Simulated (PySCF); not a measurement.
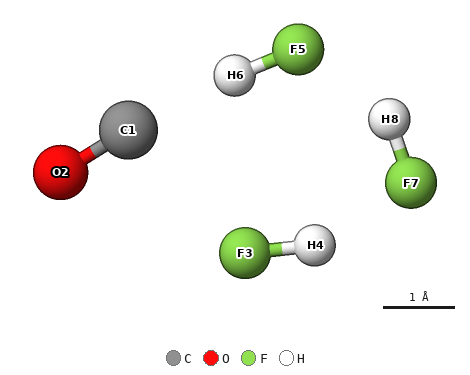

Fig. 1: The input geometry (ball-and-stick view, seen at a tilt; atoms are numbered from 1 in the order of the input). Bond lengths as drawn: C–O 1.15 Å and F–H 0.95 to 0.99 Å.

**Geometry relaxation, with input and output: CH3F3O**

CH3F3O, SMILES [C-]#[O+].F.F.F, computed with PBE0-D3(BJ)/def2-SVPD geometry optimisation, gas phase (PySCF 2.14.0).

Output:
```
step   0  E = -413.96876435  max force = 0.057117
step   1  E = -413.97531709  max force = 0.016329
step   2  E = -413.97558560  max force = 0.005604
step   3  E = -413.97622840  max force = 0.004576
step   4  E = -413.97635901  max force = 0.001001
step   5  E = -413.97645961  max force = 0.001657
step   6  E = -413.97653304  max force = 0.000491
step   7  E = -413.97653982  max force = 0.000345
optimisation converged
```

Trajectory as extended XYZ (Å, eV, eV/Å), 8 frames, from step=0 to step=7:
```
8
Properties=species:S:1:pos:R:3:forces:R:3 step=0 energy=-11264.66385
C     0.6840   -0.3644   -0.0948   -2.9370   0.4057   0.9276
O    -0.4279   -0.2437    0.1649    2.8686  -0.3366  -0.6395
F     0.5827   -0.7541   -2.4553    1.3011  -0.1145  -1.6256
H     1.3411   -0.7899   -3.0878   -1.2519   0.0818   1.4440
F     3.1924   -0.5686   -1.0121   -0.3363   0.0934   0.4835
H     2.2953   -0.4894   -0.6282    0.6656  -0.1079  -0.4006
F     2.9250   -0.7821   -3.4601    0.3014   0.0012  -0.0502
H     3.3664   -0.7038   -2.6191   -0.6115  -0.0232  -0.1391
8
Properties=species:S:1:pos:R:3:forces:R:3 step=1 energy=-11264.84216
C     0.6662   -0.3334   -0.0179    0.6869  -0.0656  -0.1938
O    -0.4259   -0.2518    0.2045   -0.7554   0.0665   0.2297
F     0.5548   -0.7689   -2.6477   -0.8397   0.0280   0.4447
H     1.3716   -0.7979   -3.0719    0.8110  -0.0452  -0.6279
F     3.2148   -0.5622   -0.9659    0.0774  -0.0091  -0.0892
H     2.3285   -0.4916   -0.6215    0.0058   0.0208   0.0890
F     3.0012   -0.7883   -3.4905   -0.0785   0.0091   0.1422
H     3.2477   -0.7020   -2.5816    0.0924  -0.0046   0.0053
8
Properties=species:S:1:pos:R:3:forces:R:3 step=2 energy=-11264.84946
C     0.6483   -0.3382   -0.0378    0.1014   0.0102   0.0720
O    -0.4363   -0.2467    0.2392   -0.0541  -0.0044  -0.0001
F     0.5593   -0.7699   -2.6472   -0.0942  -0.0137  -0.1183
H     1.3554   -0.8040   -3.1479    0.0201   0.0137   0.1073
F     3.2203   -0.5641   -0.9939    0.1176   0.0345   0.2882
H     2.3572   -0.4849   -0.5936   -0.0161  -0.0181  -0.1582
F     2.9615   -0.7859   -3.4462    0.1260  -0.0245  -0.2749
H     3.2931   -0.7026   -2.5652   -0.2007   0.0023   0.0841
8
Properties=species:S:1:pos:R:3:forces:R:3 step=3 energy=-11264.86695
C     0.6516   -0.3366   -0.0281   -0.1610   0.0201   0.0584
O    -0.4369   -0.2474    0.2413    0.1870  -0.0193  -0.0289
F     0.5451   -0.7718   -2.6621    0.2233  -0.0161  -0.2214
H     1.3579   -0.8030   -3.1444   -0.2353   0.0114   0.1491
F     3.2411   -0.5598   -0.9584   -0.0386   0.0132   0.0282
H     2.3548   -0.4863   -0.6114    0.0599  -0.0054  -0.0171
F     2.9813   -0.7876   -3.4642   -0.0010  -0.0029  -0.0037
H     3.2639   -0.7037   -2.5653   -0.0343  -0.0010   0.0355
8
Properties=species:S:1:pos:R:3:forces:R:3 step=4 energy=-11264.87051
C     0.6566   -0.3341   -0.0224   -0.0114  -0.0057  -0.0031
O    -0.4308   -0.2497    0.2471    0.0303  -0.0013   0.0148
F     0.5372   -0.7744   -2.6936   -0.0327  -0.0008  -0.0197
H     1.3618   -0.8023   -3.1430    0.0020  -0.0036  -0.0515
F     3.2437   -0.5562   -0.9584   -0.0062   0.0026   0.0159
H     2.3594   -0.4868   -0.6085    0.0165   0.0102   0.0105
F     2.9812   -0.7881   -3.4587   -0.0102  -0.0039   0.0096
H     3.2497   -0.7045   -2.5551    0.0117   0.0025   0.0234
8
Properties=species:S:1:pos:R:3:forces:R:3 step=5 energy=-11264.87325
C     0.6618   -0.3364   -0.0223    0.0297  -0.0024  -0.0136
O    -0.4212   -0.2507    0.2625   -0.0167  -0.0020   0.0163
F     0.5238   -0.7771   -2.7298   -0.0852   0.0048   0.0195
H     1.3541   -0.8035   -3.1660    0.0518  -0.0066  -0.0619
F     3.2518   -0.5526   -0.9459    0.0164   0.0031  -0.0146
H     2.3662   -0.4813   -0.6020   -0.0143   0.0041   0.0269
F     2.9794   -0.7903   -3.4473    0.0032   0.0002   0.0260
H     3.2428   -0.7043   -2.5419    0.0151  -0.0014   0.0014
8
Properties=species:S:1:pos:R:3:forces:R:3 step=6 energy=-11264.87524
C     0.6721   -0.3358   -0.0224    0.0121  -0.0110   0.0030
O    -0.4047   -0.2565    0.2863   -0.0080   0.0002  -0.0040
F     0.4921   -0.7788   -2.7912    0.0070   0.0028  -0.0040
H     1.3359   -0.8075   -3.2027   -0.0023   0.0013  -0.0054
F     3.2630   -0.5422   -0.9327    0.0244  -0.0049   0.0061
H     2.3789   -0.4766   -0.5845   -0.0252   0.0139   0.0052
F     2.9845   -0.7930   -3.4269   -0.0228  -0.0065   0.0153
H     3.2370   -0.7057   -2.5184    0.0147   0.0041  -0.0162
8
Properties=species:S:1:pos:R:3:forces:R:3 step=7 energy=-11264.87543
C     0.6757   -0.3395   -0.0192   -0.0095   0.0019  -0.0076
O    -0.4017   -0.2580    0.2872    0.0043  -0.0059  -0.0020
F     0.4872   -0.7779   -2.8039   -0.0106   0.0048   0.0029
H     1.3334   -0.8076   -3.2104    0.0007   0.0002   0.0081
F     3.2668   -0.5414   -0.9238    0.0074   0.0057  -0.0122
H     2.3794   -0.4712   -0.5834    0.0018  -0.0028   0.0098
F     2.9757   -0.7966   -3.4213    0.0177   0.0003   0.0092
H     3.2424   -0.7039   -2.5176   -0.0119  -0.0042  -0.0083
```

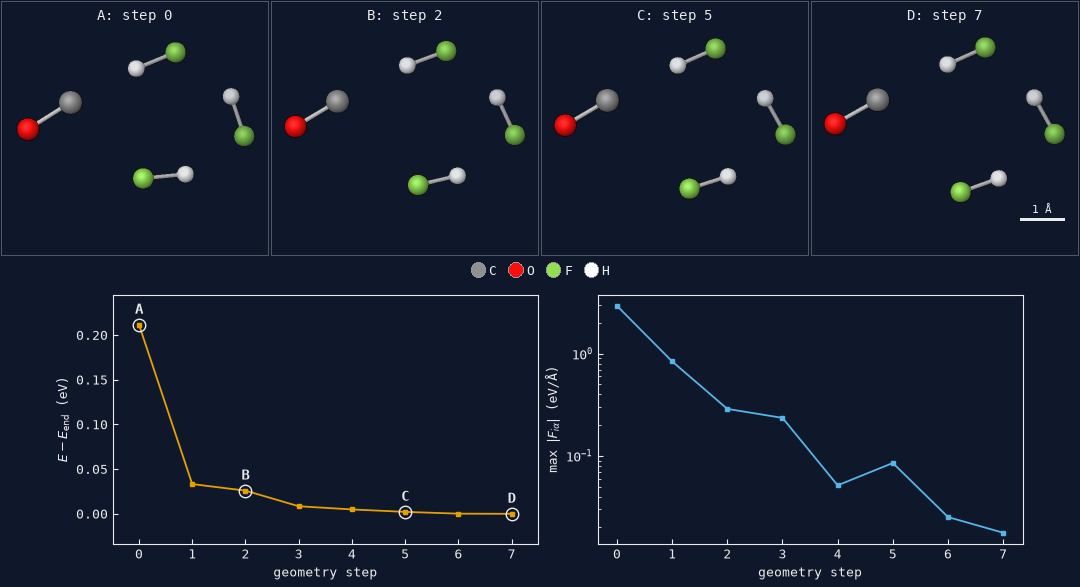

Fig. 2: Frames of the relaxation (ball-and-stick view, seen on its broad side) above the curves, on which the letters mark them (steps are counted from 0).

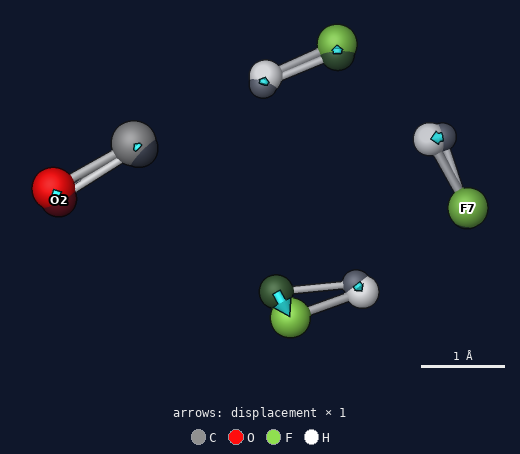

Fig. 3: Start (faint) and end (solid) with the displacements as teal arrows, at true length (ball-and-stick view, seen on its broad side). The two geometries are laid on each other by the best rigid fit. F3 moves most after the best rigid fit: 0.36 Å. Largest moves by element: F 0.36 Å, H 0.16 Å, O 0.14 Å, C 0.09 Å. Among the contacts that change: F3–H4 0.988 → 0.939 Å, F5–H6 0.979 → 0.953 Å, C1–O2 1.148 → 1.123 Å, F7–H8 0.953 → 0.947 Å. Over 7 geometry steps the energy falls by 0.212 eV. Largest force component: 2.9 eV/Å at the start, 0.018 eV/Å at the end. (Atoms are counted from 1 in the order of the input.)

This output came from the following input.

Input:
```
{"job": {"xc": "PBE0", "basis": "def2-SVPD", "d3": "d3bj", "grid": 2, "kind": "geom", "shake": 0.01}, "charge": 0, "multiplicity": 1, "parts": [{"atoms": "0-1", "charge": 0, "multiplicity": 1}, {"atoms": "2-3", "charge": 0, "multiplicity": 1}, {"atoms": "4-5", "charge": 0, "multiplicity": 1}, {"atoms": "6-7", "charge": 0, "multiplicity": 1}]}
C      0.683968    -0.364434    -0.094831
O     -0.427904    -0.243688     0.164882
F      0.582735    -0.754144    -2.455331
H      1.341050    -0.789923    -3.087783
F      3.192357    -0.568593    -1.012121
H      2.295262    -0.489442    -0.628181
F      2.925010    -0.782075    -3.460059
H      3.366420    -0.703810    -2.619135
```

The first line tells a small driver script what to run in PySCF; the rest is the geometry in Å.

Launched with:
```bash
OMP_NUM_THREADS=1 python <driver script> task.json out
```

Results in brief:

| quantity | value |
| --- | --- |
| outcome | converged |
| total energy | −413.976540 hartree |
| dipole moment | 2.55 D |
| point group | C1 |
| hardware | 1 CPU thread, shared host |
| wall time | 46 s |
| peak memory | 0.56 GiB |

Hardware: one thread of Arm Neoverse V1. The machine was shared with other jobs.
